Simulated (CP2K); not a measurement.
# CH3BIN (SMILES [H]/N=C(/B)I): GFN2-xTB

Aim: the energy difference between two shapes of CH3BIN at GFN2-xTB, from 2 runs. 

Program for the calculation: CP2K 2026.2.

2 further runs of the same task are left out: 2 set aside as unsound or not needed.

### Step 1. Starting point

CH3BIN: 7 atoms, total charge 0, spin state singlet. As SMILES, `[H]/N=C(/B)I`. Geometry: a rough force-field guess.

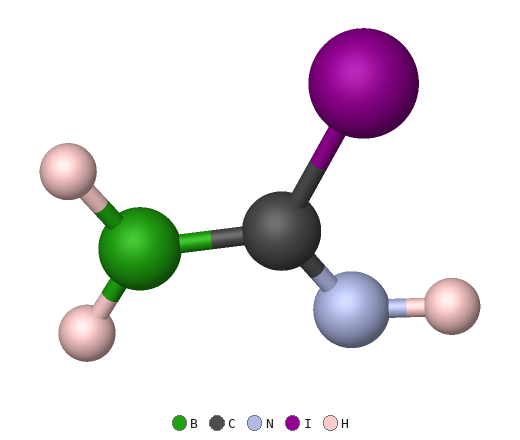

Viewed from a chosen angle; boron green, carbon dark grey, nitrogen light blue, iodine purple, hydrogen pink.

### Step 2. Energy and forces at GFN2-xTB

Input file mol.inp:

```
&GLOBAL
  PROJECT_NAME mol
  RUN_TYPE ENERGY_FORCE
  PRINT_LEVEL MEDIUM
&END GLOBAL

&FORCE_EVAL
  METHOD QS
  &DFT
    CHARGE 0
    MULTIPLICITY 1
    &QS
      METHOD XTB
      EPS_DEFAULT 1.0E-10
      &XTB
        GFN_TYPE TBLITE
        &TBLITE
          METHOD GFN2
        &END TBLITE
        CHECK_ATOMIC_CHARGES F
      &END XTB
    &END QS
    &POISSON
      PERIODIC NONE
      POISSON_SOLVER ANALYTIC
    &END POISSON
    &SCF
      SCF_GUESS ATOMIC
      EPS_SCF 1.0E-07
      MAX_SCF 150
      ADDED_MOS 8
      &DIAGONALIZATION
        ALGORITHM STANDARD
      &END DIAGONALIZATION
      &MIXING
        METHOD DIRECT_P_MIXING
        ALPHA 0.4
      &END MIXING
      &SMEAR ON
        METHOD FERMI_DIRAC
        ELECTRONIC_TEMPERATURE [K] 300
      &END SMEAR
    &END SCF
    &PRINT
      &MOMENTS
        PERIODIC F
        REFERENCE COM
        MAX_MOMENT 1
      &END MOMENTS
      &MO ON
        ENERGIES T
        OCCUPATION_NUMBERS T
        NDIGITS 6
        &EACH
          QS_SCF 0
        &END EACH
        ADD_LAST NUMERIC
      &END MO
      &HIRSHFELD OFF
      &END HIRSHFELD
    &END PRINT
  &END DFT
  &SUBSYS
    &CELL
      ABC [angstrom] 15 15.5 14.5
      PERIODIC NONE
    &END CELL
    &COORD
      B      6.943800     8.677350     7.684250
      C      7.550900     7.314050     7.498850
      N      8.484300     6.966050     8.256250
      I      6.924200     6.021650     5.991650
      H      6.010300     9.044850     6.947750
      H      7.279300     9.478350     8.508350
      H      8.989700     6.043650     8.173750
    &END COORD
  &END SUBSYS
  &PRINT
    &FORCES ON
    &END FORCES
  &END PRINT
&END FORCE_EVAL
```

Command:

```console
$ OMP_NUM_THREADS=1 cp2k.psmp -i mol.inp > mol.out 2>&1
```

What it wrote:

```text
CP2K| version string:                                       CP2K version 2026.2
[...]
 GLOBAL| Method name                                                        CP2K
[...]
 GLOBAL| Run type                                                   ENERGY_FORCE
[...]
                             - Atoms:                                          7
[...]
                             - Spherical basis functions:                     24
[...]
 Number of electrons:                                                         22
[...]
  *** SCF run converged in    21 steps ***
[...]
  Fermi energy:                                                -0.37231805596494
[...]
 TB_DIPOLE| Moment [Debye]          0.24357828       0.73427168       0.69827306
 TB_DIPOLE| Derivative [a.u.]       0.00000000       0.00000000       0.00000000
[...]
 ENERGY| Total FORCE_EVAL ( QS ) energy [hartree]            -11.574188120810589
 FORCES| Atomic forces [hartree/bohr]
 FORCES|   Atom     x               y               z               |f|
 FORCES|      1 -3.90464192E-02  4.84398333E-02 -9.32273681E-03   6.29122700E-02
 FORCES|      2  3.31274935E-02 -1.33164168E-02  2.53297280E-02   4.37761682E-02
 FORCES|      3  1.58586089E-02 -1.46450976E-02  6.03946796E-03   2.24153861E-02
 FORCES|      4 -1.51036869E-02 -1.78556497E-02 -2.74546277E-02   3.60652487E-02
 FORCES|      5  2.01397230E-02 -9.53171056E-03  1.45958960E-02   2.66364811E-02
 FORCES|      6  8.81389248E-04 -1.45823543E-02 -8.08467669E-03   1.66968231E-02
 FORCES|      7 -1.58571085E-02  2.14913957E-02 -1.10305069E-03   2.67309690E-02
 FORCES| Sum     3.46944695E-18  6.59194921E-17  2.46330734E-16
 FORCES| Total atomic force                                       2.55022052E-16
[...]
```

Run time: 0.91 s. Hardware: 1 thread of Intel Xeon 6975P-C (Granite Rapids), shared host; peak memory 0.19 GiB.

### Step 3. The distorted shape

Input file mol.inp:

```
&GLOBAL
  PROJECT mol
  RUN_TYPE ENERGY_FORCE
  PRINT_LEVEL MEDIUM
&END

&FORCE_EVAL
  METHOD Quickstep
  &DFT
    &QS
      METHOD XTB
      EPS_DEFAULT 1.0E-10
      &XTB
        GFN_TYPE TBLITE
        &TBLITE
          METHOD GFN2
        &END
        CHECK_ATOMIC_CHARGES F
      &END
    &END
    &POISSON
      PERIODIC NONE
      POISSON_SOLVER ANALYTIC
    &END
    &SCF
      SCF_GUESS ATOMIC
      EPS_SCF 1.0E-07
      MAX_SCF 150
      ADDED_MOS 8
      &DIAGONALIZATION
        ALGORITHM STANDARD
      &END
      &MIXING
        METHOD DIRECT_P_MIXING
        ALPHA 0.4
      &END
      &SMEAR ON
        METHOD FERMI_DIRAC
        ELECTRONIC_TEMPERATURE [K] 300
      &END
    &END
    &PRINT
      &MOMENTS
        PERIODIC F
        REFERENCE COM
        MAX_MOMENT 1
      &END
      &MO ON
        ENERGIES T
        OCCUPATION_NUMBERS T
        NDIGITS 6
        &EACH
          QS_SCF 0
        &END
        ADD_LAST NUMERIC
      &END
      &HIRSHFELD OFF
      &END
    &END
  &END
  &SUBSYS
    &CELL
      ABC 15.2 15.5 14.3
      PERIODIC NONE
    &END
    &COORD
      B      7.182760     8.752642     7.643942
      C      7.858576     7.255244     7.554400
      N      8.730172     7.019402     8.284566
      I      7.199061     6.010780     5.983411
      H      6.010831     9.080590     7.083523
      H      7.405408     9.489220     8.316590
      H      9.189169     6.239415     8.058928
    &END
  &END
  &PRINT
    &FORCES ON
    &END
  &END
&END
```

Command:

```console
$ OMP_NUM_THREADS=1 cp2k.psmp mol.inp > mol.out
```

What it wrote:

```text
CP2K| version string:                                       CP2K version 2026.2
[...]
 GLOBAL| Method name                                                        CP2K
[...]
 GLOBAL| Run type                                                   ENERGY_FORCE
[...]
                             - Atoms:                                          7
[...]
                             - Spherical basis functions:                     24
[...]
 Number of electrons:                                                         22
[...]
  *** SCF run converged in    21 steps ***
[...]
  Fermi energy:                                                -0.36174274931704
[...]
 TB_DIPOLE| Moment [Debye]          0.72292143       1.12398483       1.06747957
 TB_DIPOLE| Derivative [a.u.]       0.00000000       0.00000000       0.00000000
[...]
 ENERGY| Total FORCE_EVAL ( QS ) energy [hartree]            -11.531050035329816
 FORCES| Atomic forces [hartree/bohr]
 FORCES|   Atom     x               y               z               |f|
 FORCES|      1 -8.10663643E-02 -8.28658901E-02 -8.66307701E-02   1.44718352E-01
 FORCES|      2 -1.22124817E-01  9.94268497E-02 -7.10801921E-02   1.72778943E-01
 FORCES|      3  7.60006351E-02  2.35941484E-02  9.52880689E-02   1.24147479E-01
 FORCES|      4 -9.72523262E-03 -1.80114675E-02 -2.33013083E-02   3.10152233E-02
 FORCES|      5  4.03546257E-02 -1.99280220E-02  9.39728238E-03   4.59775031E-02
 FORCES|      6  4.15585345E-02  7.78695647E-02  7.69311253E-02   1.17086203E-01
 FORCES|      7  5.50026189E-02 -8.00851833E-02 -6.04206102E-04   9.71560072E-02
 FORCES| Sum    -1.52655666E-16 -2.77555756E-17 -1.73580768E-16
 FORCES| Total atomic force                                       2.32818400E-16
[...]
```

Run time: 0.97 s. Hardware: 1 thread of Intel Xeon 6975P-C (Granite Rapids), shared host; peak memory 0.19 GiB.

### Step 4. Outcome

At GFN2-xTB:

```
                                                  quantity         value
                                 first shape: total energy  -11.57419 Eh
    first shape: dipole moment (from atomic charges alone)        1.04 D
                                  first shape: HOMO energy     -11.04 eV
                                  first shape: LUMO energy      -9.25 eV
                                first shape: HOMO–LUMO gap       1.79 eV
                     first shape: largest force on an atom    3.235 eV/Å
                             distorted shape: total energy  -11.53105 Eh
distorted shape: dipole moment (from atomic charges alone)        1.71 D
                              distorted shape: HOMO energy     -11.10 eV
                              distorted shape: LUMO energy      -8.95 eV
                            distorted shape: HOMO–LUMO gap       2.15 eV
                 distorted shape: largest force on an atom    8.885 eV/Å
                    energy change with the atoms displaced      1.174 eV
```

With the atoms displaced the energy rises by 1.17 eV (27 kcal/mol). The first shape isn't relaxed at this level, so the change isn't measured from a minimum. The largest force (first shape) is 3.24 eV/Å: the shape isn't a stationary point for this species at this level. The dipole (first shape) comes from point charges on the atoms alone, without atomic dipoles, so it is partial. The dipole (distorted shape) comes from point charges on the atoms alone, without atomic dipoles, so it is partial.
